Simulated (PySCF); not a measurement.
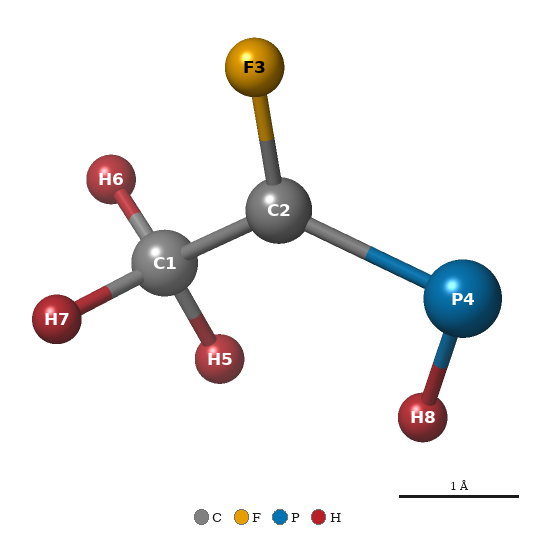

The view is orthographic, and the bar gives the scale. Geometry: a distorted geometry made from a computed GFN2-xTB structure, not a minimum.

Reconstruct the coordinates (Å) as seen: x to the right, y up, z towards the viewer, origin at the mean of the atomic positions.

```xyz
8
C2H4FP
C   -0.69   0.01  -0.40
C    0.27   0.46   0.55
F    0.07   1.66   1.19
P    1.83  -0.29   0.76
H   -0.23  -0.80  -0.98
H   -1.14   0.72  -1.10
H   -1.60  -0.46   0.13
H    1.49  -1.29  -0.15
```

Run time: the PBE0/pcSseg-1 NMR shielding run behind this (8 atoms in its input) took 6.3 s (wall time) on one thread of Arm Neoverse V1, with a peak memory of 0.42 GiB. The host was shared with other jobs.
